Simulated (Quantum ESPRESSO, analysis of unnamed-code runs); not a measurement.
# AlP (F-43m):C_P (−1), modes by finite differences (Quantum ESPRESSO)

Aim: the highest vibrational modes at C_P in AlP (F-43m), charge −1, from forces under small displacements. Model: a cell of 32 host atoms with 1 P taken out and 1 C put in.

Calculated with Quantum ESPRESSO 7.5; Quantum ESPRESSO plane-wave DFT, LDA, GBRV 1.5 LDA potentials; relaxation and finite-displacement force constants of a defect supercell.

**1. The starting structure**

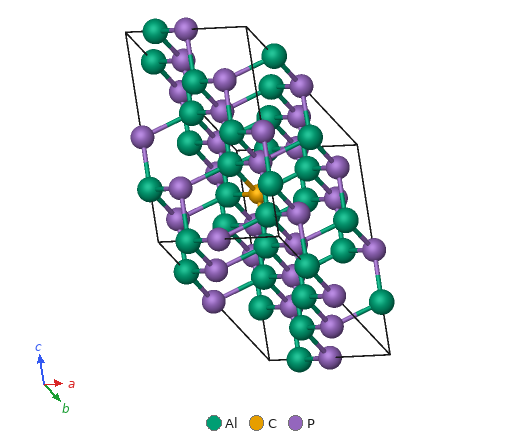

The starting structure, seen slightly off an axis (aluminium teal, carbon orange, phosphorus purple). Some periodic images of atoms are drawn too.

The cell holds 32 atoms: 16 Al, 1 C and 15 P. Cell: a = 9.409 Å, b = 9.409 Å, c = 9.409 Å, α = 109.5°, β = 109.5°, γ = 109.5°. It derives from AlP. Nearest the centre at fractional (0.000, 0.000, 0.250): C17 at 0.03 Å, Al13 at 2.34 Å, Al4 at 2.35 Å, Al6 at 2.35 Å, Al1 at 2.35 Å, P22 at 3.83 Å, P20 at 3.83 Å, P21 at 3.83 Å. The cell carries charge −1.

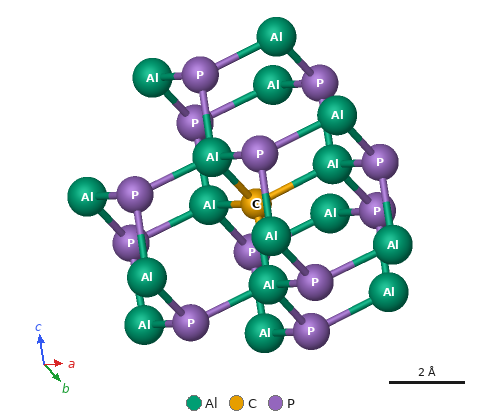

The atoms within 5 Å of the centre.

The host's cell was relaxed beforehand at this level; the supercell's shortest repeat is 9.4 Å, and it is sampled at the zone centre.

**2. Relaxation**

Harmonic modes want a structure without forces; the start is slightly displaced and has no symmetry.

pw.in reads:

```
&CONTROL
  calculation = 'relax'
  prefix = 'pwscf'
  outdir = './tmp'
  pseudo_dir = './pseudo'
  tprnfor = .true.
  disk_io = 'low'
  nstep = 90
  forc_conv_thr = 0.00047
  etot_conv_thr = 0.0001
/
&SYSTEM
  ibrav = 0
  nat = 32
  ntyp = 3
  ecutwfc = 45
  ecutrho = 360
  nbnd = 72
  occupations = 'smearing'
  smearing = 'fd'
  degauss = 0.00073499
  tot_charge = -1
  nosym = .true.
/
&ELECTRONS
  conv_thr = 3d-08
  electron_maxstep = 100
  mixing_beta = 0.5
/
&IONS
  ion_dynamics = 'bfgs'
/
ATOMIC_SPECIES
Al    26.9815 al_lda_v1.uspp.F.UPF
C     12.0110 c_lda_v1.2.uspp.F.UPF
P     30.9738 p_lda_v1.5.uspp.F.UPF
CELL_PARAMETERS angstrom
  -5.4323301266    5.4323301266   -5.4323301266
   5.4323301266    5.4323301266    5.4323301266
   5.4323301266   -5.4323301266   -5.4323301266
ATOMIC_POSITIONS crystal
Al     0.0007909360    0.0004141533    0.0003801794
Al     0.0007413611    0.2481426995    0.7501395185
Al     0.0025298837    0.5019333677    0.5007625873
Al     0.0001835608    0.7498196453    0.2486506317
Al     0.2487557601   -0.0011390883    0.7501859231
Al     0.2487759413    0.2491040981    0.5015917464
Al     0.2507623763    0.4955947626    0.2499178699
Al     0.2478756204    0.7479255620   -0.0006990860
Al     0.5032166152   -0.0000416670    0.5036911105
Al     0.4997766015    0.2491893067    0.2490998312
Al     0.5006913688    0.4972278622   -0.0007615747
Al     0.5025796020    0.7503480017    0.7499982017
Al     0.7520267412    0.0011761088    0.2507608320
Al     0.7500644508    0.2499982911   -0.0002422769
Al     0.7482290981    0.4984137807    0.7464326368
Al     0.7510217006    0.7490504600    0.4976991935
C      0.0017094278    0.0018761923    0.2480619779
P     -0.0006933121    0.2484471130   -0.0024519568
P      0.0010346770    0.5006822047    0.7498311984
P      0.0029188923    0.7529072747    0.5018540522
P      0.2491846372   -0.0003591953    0.0001047481
P      0.2494710756    0.2475611348    0.7486318046
P      0.2534084128    0.5028219739    0.5030681470
P      0.2536439104    0.7497960282    0.2516536791
P      0.4981302196   -0.0007737795    0.7476250732
P      0.5000571060    0.2505000485    0.5014606713
P      0.5026943608    0.5017579942    0.2502455156
P      0.5006535310    0.7500675244   -0.0002525297
P      0.7484778001   -0.0018104819    0.4997435317
P      0.7507083138    0.2509975644    0.2484859125
P      0.7513920139    0.5008894490    0.0004358985
P      0.7491871141    0.7514451351    0.7506471588
K_POINTS gamma
```

Started as:

```console
OMP_NUM_THREADS=1 mpirun -n 4 pw.x -in pw.in > pw.out
```

Log:

```text
[shortened: banners, details of potentials and solvers, and blank lines are left out]
     gamma-point specific algorithms are used
     bravais-lattice index     =            0
     lattice parameter (alat)  =      17.7806  a.u.
     unit-cell volume          =    4327.2806 (a.u.)^3
     number of atoms/cell      =           32
     number of atomic types    =            3
     number of electrons       =       128.00
     number of Kohn-Sham states=           72
     kinetic-energy cutoff     =      45.0000  Ry
     charge density cutoff     =     360.0000  Ry
     scf convergence threshold =      3.0E-08
     mixing beta               =       0.5000
     number of iterations used =            8  plain     mixing
     energy convergence thresh.=      1.0E-04
     force convergence thresh. =      4.7E-04
     Exchange-correlation=  SLA  PZ   NOGX NOGC
                           (   1   1   0   0   0   0   0)
     nstep                     =           90
     crystal axes: (cart. coord. in units of alat)
               a(1) = (  -0.577350   0.577350  -0.577350 )
               a(2) = (   0.577350   0.577350   0.577350 )
               a(3) = (   0.577350  -0.577350  -0.577350 )
     PseudoPot. # 1 for Al read from file:
     al_lda_v1.uspp.F.UPF
     Pseudo is Ultrasoft + core correction, Zval =  3.0
[...]
PseudoPot. # 2 for C  read from file:
     c_lda_v1.2.uspp.F.UPF
     Pseudo is Ultrasoft + core correction, Zval =  4.0
     PseudoPot. # 3 for P  read from file:
     p_lda_v1.5.uspp.F.UPF
     Pseudo is Ultrasoft + core correction, Zval =  5.0
[...]
atomic species   valence    mass     pseudopotential
     Al                3.00    26.98150     Al( 1.00)
     C                 4.00    12.01100     C ( 1.00)
     P                 5.00    30.97380     P ( 1.00)
     No symmetry found
     site n.     atom                  positions (alat units)
         1        Al     tau(   1) = (   0.0000020   0.0004763  -0.0004370  )
         2        Al     tau(   2) = (   0.5759305  -0.2894000  -0.2902560  )
         3        Al     tau(   3) = (   0.5774462   0.0021366  -0.0007847  )
         4        Al     tau(   4) = (   0.5763611   0.2894560   0.2892441  )
[...]
number of k points=     1  Fermi-Dirac smearing, width (Ry)=  0.0007
                       cart. coord. in units 2pi/alat
        k(    1) = (   0.0000000   0.0000000   0.0000000), wk =   2.0000000
     Dense  grid:   249381 G-vectors     FFT dimensions: ( 108, 108, 108)
     Smooth grid:    88036 G-vectors     FFT dimensions: (  75,  75,  75)
     starting charge     126.9627, renormalised to     128.0000
     Self-consistent Calculation
     iteration #  1     ecut=    45.00 Ry     beta= 0.50
     total energy              =    -351.10912860 Ry
     estimated scf accuracy    <       2.27489349 Ry
     iteration #  2     ecut=    45.00 Ry     beta= 0.50
     total energy              =    -350.33552665 Ry
     estimated scf accuracy    <       7.47516319 Ry
     iteration #  3     ecut=    45.00 Ry     beta= 0.50
     total energy              =    -351.73561144 Ry
     estimated scf accuracy    <       0.57819489 Ry
[...]
estimated scf accuracy    <       0.00001687 Ry
[... 120 further cycles ...]
     iteration #  5     ecut=    45.00 Ry     beta= 0.50
     total energy              =    -351.89188310 Ry
     estimated scf accuracy    <          8.5E-09 Ry
     iteration #  6     ecut=    45.00 Ry     beta= 0.50
     total energy              =    -351.89188310 Ry
     estimated scf accuracy    <          7.8E-10 Ry
     iteration #  7     ecut=    45.00 Ry     beta= 0.50
     End of self-consistent calculation
          k = 0.0000 0.0000 0.0000 ( 10957 PWs)   bands (ev):
    -6.6655  -5.1144  -5.1135  -5.1128  -5.0683  -5.0665  -5.0619  -5.0218
    -5.0213  -5.0208  -5.0118  -5.0113  -5.0099  -4.2504  -4.2239  -4.2236
    -0.4881  -0.4880  -0.4877   0.3258   0.4531   0.4536   0.4681   0.4686
     0.4691   0.4882   0.4895   0.4899   0.6007   0.6010   0.6016   1.8975
[...]
the Fermi energy is     5.6175 ev
!    total energy              =    -351.89188310 Ry
     estimated scf accuracy    <          1.1E-10 Ry
     smearing contrib. (-TS)   =       0.00000000 Ry
     internal energy E=F+TS    =    -351.89188310 Ry
     The total energy is F=E-TS. E is the sum of the following terms:
     one-electron contribution =      52.95320073 Ry
     hartree contribution      =      31.67894469 Ry
     xc contribution           =    -161.11426939 Ry
     ewald contribution        =    -275.40975913 Ry
     convergence has been achieved in   7 iterations
     Forces acting on atoms (cartesian axes, Ry/au):
     atom    1 type  1   force =     0.00026673   -0.00032236   -0.00026876
     atom    2 type  1   force =    -0.00009880    0.00014111    0.00008612
     atom    3 type  1   force =    -0.00009656   -0.00039599   -0.00016182
     atom    4 type  1   force =     0.00014299    0.00029577   -0.00009765
[...]
Total force =     0.001692     Total SCF correction =     0.000015
     Energy error            =      1.2E-05 Ry
     Gradient error          =      5.2E-04 Ry/Bohr
     number of scf cycles    =  15
     number of bfgs steps    =  14
     energy             old  =    -351.8918708951 Ry
     energy             new  =    -351.8918831019 Ry
     CASE: energy            _new < energy            _old
     new trust radius        =       0.0018569075 bohr
     new conv_thr            =       0.0000000003 Ry
ATOMIC_POSITIONS (crystal)
Al               0.0005530141       -0.0001902556        0.0375606918
Al               0.0004971503        0.2465381566        0.7512157739
Al               0.0008572473        0.5014196926        0.4965550123
Al               0.0006216989        0.7877074770        0.2498523241
[...]
Self-consistent Calculation
     iteration #  1     ecut=    45.00 Ry     beta= 0.50
     total energy              =    -351.89188654 Ry
     estimated scf accuracy    <       0.00000218 Ry
     iteration #  2     ecut=    45.00 Ry     beta= 0.50
     total energy              =    -351.89188692 Ry
     estimated scf accuracy    <       0.00000091 Ry
     iteration #  3     ecut=    45.00 Ry     beta= 0.50
     total energy              =    -351.89188712 Ry
     estimated scf accuracy    <       0.00000009 Ry
[...]
estimated scf accuracy    <       0.00000001 Ry
     iteration #  5     ecut=    45.00 Ry     beta= 0.50
     total energy              =    -351.89188716 Ry
     estimated scf accuracy    <          3.5E-09 Ry
     iteration #  6     ecut=    45.00 Ry     beta= 0.50
     total energy              =    -351.89188716 Ry
     estimated scf accuracy    <          3.6E-10 Ry
     iteration #  7     ecut=    45.00 Ry     beta= 0.50
     End of self-consistent calculation
          k = 0.0000 0.0000 0.0000 ( 10957 PWs)   bands (ev):
    -6.6656  -5.1143  -5.1136  -5.1133  -5.0690  -5.0676  -5.0651  -5.0210
    -5.0205  -5.0201  -5.0110  -5.0106  -5.0094  -4.2516  -4.2234  -4.2232
    -0.4880  -0.4880  -0.4877   0.3261   0.4531   0.4535   0.4678   0.4682
     0.4687   0.4883   0.4895   0.4898   0.6010   0.6011   0.6015   1.8975
[...]
the Fermi energy is     5.6172 ev
!    total energy              =    -351.89188716 Ry
     estimated scf accuracy    <          9.5E-11 Ry
     smearing contrib. (-TS)   =       0.00000000 Ry
     internal energy E=F+TS    =    -351.89188716 Ry
     The total energy is F=E-TS. E is the sum of the following terms:
     one-electron contribution =      52.94432307 Ry
     hartree contribution      =      31.68339598 Ry
     xc contribution           =    -161.11464920 Ry
     ewald contribution        =    -275.40495700 Ry
     convergence has been achieved in   7 iterations
     Forces acting on atoms (cartesian axes, Ry/au):
     atom    1 type  1   force =     0.00014592   -0.00016800   -0.00016357
     atom    2 type  1   force =    -0.00006587    0.00001838    0.00001163
     atom    3 type  1   force =    -0.00003349   -0.00023627   -0.00006631
     atom    4 type  1   force =    -0.00011375    0.00003619   -0.00019464
[...]
Total force =     0.001171     Total SCF correction =     0.000016
     Energy error            =      4.1E-06 Ry
     Gradient error          =      3.1E-04 Ry/Bohr
     bfgs converged in  16 scf cycles and  15 bfgs steps
     (criteria: energy <  1.0E-04 Ry, force <  4.7E-04 Ry/Bohr)
     End of BFGS Geometry Optimization
     Final energy             =    -351.8918871574 Ry
Begin final coordinates
ATOMIC_POSITIONS (crystal)
Al               0.0005530141       -0.0001902556        0.0375606918
Al               0.0004971503        0.2465381566        0.7512157739
Al               0.0008572473        0.5014196926        0.4965550123
Al               0.0006216989        0.7877074770        0.2498523241
[...]
End final coordinates
   JOB DONE.
```

Elapsed: 3.7 min, on 4 MPI ranks of Arm Neoverse V1, shared host; peak memory 1.3 GiB; 15 min of CPU time.

Step by step:

| step | energy less that of the first step (eV) |
| --- | --- |
| 0 | 0.0000 |
| 1 | -0.7620 |
| 2 | -1.4433 |
| 3 | -2.1554 |
| 4 | -2.4153 |
| 5 | -2.4940 |
| 6 | -2.5777 |
| 7 | -2.6077 |
| 8 | -2.6116 |
| 9 | -2.6126 |
| 10 | -2.6130 |
| 11 | -2.6133 |
| 12 | -2.6136 |
| 13 | -2.6139 |
| 14 | -2.6141 |
| 15 | -2.6142 |

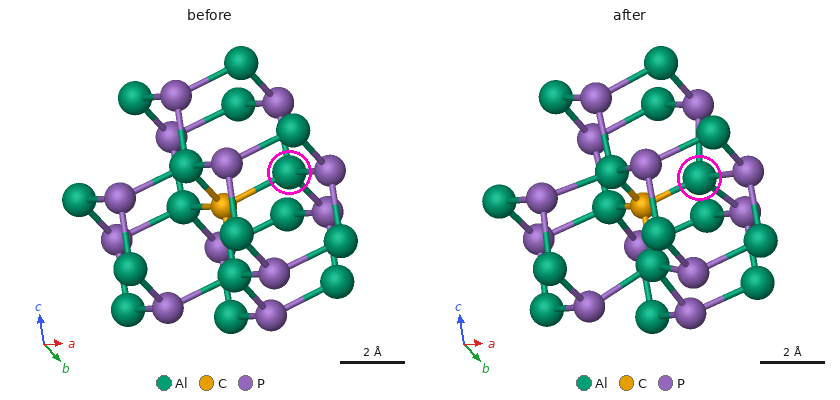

Before and after: the atoms that start within 5 Å of the centre. Al6, which moves most, is ringed if it is among them.

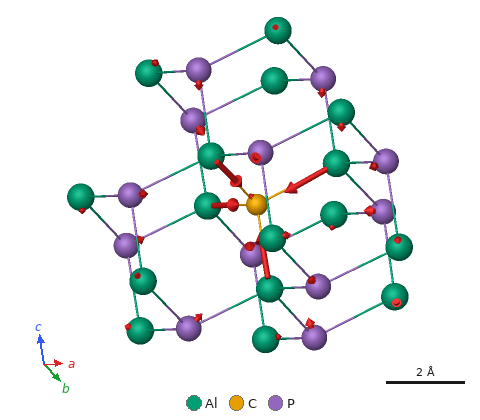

Displacements in the relaxation near the centre, exaggerated; the longest in the cell stands for 0.35 Å.

The atoms that moved most (Å):

| atom | dx | dy | dz | length |
| --- | --- | --- | --- | --- |
| Al6 | -0.220 | -0.184 | 0.207 | 0.353 |
| Al1 | 0.200 | -0.207 | -0.204 | 0.353 |
| Al4 | 0.210 | 0.202 | 0.197 | 0.351 |
| Al13 | -0.209 | 0.196 | -0.200 | 0.349 |
| P24 | 0.056 | -0.023 | 0.073 | 0.095 |
| P23 | -0.068 | -0.063 | 0.000 | 0.093 |
| P29 | -0.051 | 0.069 | 0.011 | 0.086 |
| P30 | -0.048 | -0.026 | -0.063 | 0.084 |

Final coordinates:

```
CELL_PARAMETERS angstrom
-5.43233 5.43233 -5.43233
5.43233 5.43233 5.43233
5.43233 -5.43233 -5.43233
ATOMIC_POSITIONS crystal
Al 0.00055 0.99981 0.03756
Al 0.00050 0.24654 0.75122
Al 0.00086 0.50142 0.49656
Al 0.00062 0.78771 0.24985
Al 0.24725 0.99982 0.75149
Al 0.21282 0.21195 0.46235
Al 0.24746 0.50094 0.24998
Al 0.25524 0.75282 0.00330
Al 0.50188 0.99967 0.49678
Al 0.50201 0.24618 0.24990
Al 0.49931 0.49842 0.99516
Al 0.49937 0.74536 0.74865
Al 0.78844 0.99991 0.24992
Al 0.75403 0.25486 0.00326
Al 0.74584 0.49854 0.74819
Al 0.75383 0.75308 0.50423
C 0.00062 0.99989 0.24988
P 0.00056 0.24400 0.00310
P 0.00054 0.49980 0.74968
P 0.00069 0.75326 0.49406
P 0.24468 0.99950 0.00323
P 0.24729 0.24650 0.74098
P 0.24761 0.49076 0.49687
P 0.24479 0.75281 0.25007
P 0.50063 0.00007 0.75024
P 0.49140 0.24630 0.49665
P 0.50068 0.49946 0.24971
P 0.50975 0.75563 0.00578
P 0.75375 0.99984 0.49403
P 0.75409 0.24417 0.24992
P 0.75654 0.50920 0.00553
P 0.75639 0.75575 0.75864
```

First to last step the energy falls by 2.614 eV; the largest move, 0.35 Å, is that of Al6 and 3 other atoms alike.

**3. Displaced atoms**

Forces at +u and −u give one row of force constants by a central difference; the threshold is tighter, since small differences of forces are read.

5 atoms, the light atom and those nearest to it (Al1, Al4, Al6, Al13 and C17) are moved by ±0.015 Å along x, y and z, one at a time: 30 runs. The first:

pw.in reads:

```
&CONTROL
  calculation = 'scf'
  prefix = 'pwscf'
  outdir = './tmp'
  pseudo_dir = './pseudo'
  tprnfor = .true.
  disk_io = 'low'
/
&SYSTEM
  ibrav = 0
  nat = 32
  ntyp = 3
  ecutwfc = 45
  ecutrho = 360
  nbnd = 72
  occupations = 'smearing'
  smearing = 'fd'
  degauss = 0.00073499
  tot_charge = -1
  nosym = .true.
/
&ELECTRONS
  conv_thr = 6d-10
  electron_maxstep = 100
  mixing_beta = 0.5
  startingpot = 'file'
  startingwfc = 'file'
/
ATOMIC_SPECIES
Al    26.9815 al_lda_v1.uspp.F.UPF
C     12.0110 c_lda_v1.2.uspp.F.UPF
P     30.9738 p_lda_v1.5.uspp.F.UPF
CELL_PARAMETERS angstrom
  -5.4323301266    5.4323301266   -5.4323301266
   5.4323301266    5.4323301266    5.4323301266
   5.4323301266   -5.4323301266   -5.4323301266
ATOMIC_POSITIONS crystal
Al     0.0005530141    0.0011903674    0.0389413148
Al     0.0004971503    0.2465381566    0.7512157739
[... 1 atom line left out ...]
Al     0.0006216989    0.7877074770    0.2498523241
[... 1 atom line left out ...]
Al     0.2128214187    0.2119500712    0.4623459460
[... 6 atom lines left out ...]
Al     0.7884387710   -0.0000865589    0.2499162980
[... 3 atom lines left out ...]
C      0.0006233891   -0.0001100008    0.2498805312
[... 12 atom lines left out ...]
P      0.7540903697    0.2441706915    0.2499157167
[... 1 atom line left out ...]
P      0.7563875113    0.7557540567    0.7586426826
K_POINTS gamma
```

Log:

```text
[shortened: banners, details of potentials and solvers, and blank lines are left out]
[banner, memory and clock lines left out]
     gamma-point specific algorithms are used
     bravais-lattice index     =            0
     lattice parameter (alat)  =      17.7806  a.u.
     unit-cell volume          =    4327.2806 (a.u.)^3
     number of atoms/cell      =           32
     number of atomic types    =            3
     number of electrons       =       128.00
     number of Kohn-Sham states=           72
     kinetic-energy cutoff     =      45.0000  Ry
     charge density cutoff     =     360.0000  Ry
     scf convergence threshold =      6.0E-10
     mixing beta               =       0.5000
     number of iterations used =            8  plain     mixing
     Exchange-correlation=  SLA  PZ   NOGX NOGC
                           (   1   1   0   0   0   0   0)
     crystal axes: (cart. coord. in units of alat)
               a(1) = (  -0.577350   0.577350  -0.577350 )
[...]
The initial density is read from file :
     ./tmp/pwscf.save/charge-density
     Self-consistent Calculation
     iteration #  1     ecut=    45.00 Ry     beta= 0.50
     total energy              =    -351.89143494 Ry
     estimated scf accuracy    <       0.00103475 Ry
     iteration #  2     ecut=    45.00 Ry     beta= 0.50
[...]
total energy              =    -351.89180411 Ry
     estimated scf accuracy    <          2.9E-09 Ry
     iteration # 10     ecut=    45.00 Ry     beta= 0.50
[...]
k = 0.0000 0.0000 0.0000 ( 10957 PWs)   bands (ev):
    -6.6658  -5.1184  -5.1109  -5.1099  -5.0799  -5.0685  -5.0674  -5.0230
[...]
the Fermi energy is     5.6172 ev
!    total energy              =    -351.89180412 Ry
     estimated scf accuracy    <          1.1E-10 Ry
[...]
convergence has been achieved in  10 iterations
     Forces acting on atoms (cartesian axes, Ry/au):
     atom    1 type  1   force =    -0.00598311    0.00073445    0.00072584
[...]
Total force =     0.007300     Total SCF correction =     0.000018
```

Wall time 17 s (4 MPI ranks); peak memory 1.1 GiB; 66 s of CPU time.

Force on C17 when it is itself moved (eV/Å):

| move | Fx | Fy | Fz |
| --- | --- | --- | --- |
| −x | 0.2222 | 0.0016 | 0.0006 |
| +x | -0.2207 | 0.0014 | 0.0002 |
| −y | 0.0008 | 0.2226 | 0.0004 |
| +y | 0.0006 | -0.2196 | 0.0004 |
| −z | 0.0009 | 0.0015 | 0.2219 |
| +z | 0.0005 | 0.0015 | -0.2211 |

The 30 runs took 7.7 min together.

**4. The modes**

The force constants among the moved atoms are symmetrised, corrected on the diagonal by the sum over all atoms, weighted by the masses and diagonalised.

Frequencies (cm⁻¹): 231, 231, 231, 286, 287, 287, 319, 319, 320, 320, 320, 418, 628, 628, 629.

The highest, neighbours within 1.3 cm⁻¹ together:

| mode (cm⁻¹) | modes | mostly on | share |
| --- | --- | --- | --- |
| 628 | 3 | C17 | 0.82 |
| 418 | 1 | 4 Al atoms | 1.00 |
| 320 | 5 | 4 Al atoms | 0.99 |
| 287 | 3 | 4 Al atoms | 1.00 |

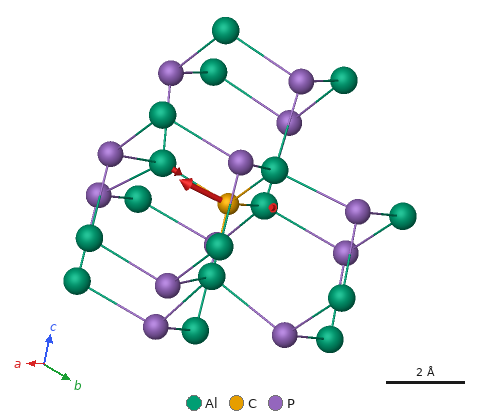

Displacements in the mode at 628 cm⁻¹; arrows are exaggerated.

With one mass changed (modes that lie mostly on that atom and can be followed):

| atom | new mass (u) | mode (cm⁻¹) | with the new mass (cm⁻¹) | old over new |
| --- | --- | --- | --- | --- |
| C17 | 13.003 | 629 | 609 | 1.033 |
| C17 | 13.003 | 628 | 608 | 1.033 |
| C17 | 13.003 | 628 | 608 | 1.033 |

**5. What came out**

| Item | Value |
| --- | --- |
| atoms displaced | 5 |
| highest modes | 628 (3 modes), 418, 320 (5 modes), 287 (3 modes) cm⁻¹ |
| highest mode lies on | C17, share 0.82 |

**Reading.** The highest mode lies at 628 cm⁻¹, with a share of 0.82 on C17. In the relaxed cell the nearest neighbours of C17 are Al4 at 2.00 Å, Al13 at 2.00 Å and Al6 at 2.00 Å. A mass of 13.00 u on C17 moves the 629 cm⁻¹ mode to 609 cm⁻¹, a ratio of 1.033 against 1.040 for the atom alone on a fixed wall. The host's spectrum isn't part of this session; modes inside it are discrete here only because the other atoms are held. The runs told in this session's steps took 11 min of wall time together, on 4 MPI ranks. Limits: harmonic modes at zero temperature, one cell at the zone centre, and LDA's own bond lengths, which move frequencies by a few per cent; hydrogen in a bridge or a short hydrogen bond is strongly anharmonic, and modes on the outer displaced atoms depend on the cut.

[Logs are printed without paths, hosts, clocks, repeated set-up lines and the standing remarks that a program may print on its own settings, such as how far it seeks lower states.]

[Hosts, paths, dates, database ids (printed as entryN), source tags and the programs' standing remarks are cut or masked in the printed files.]
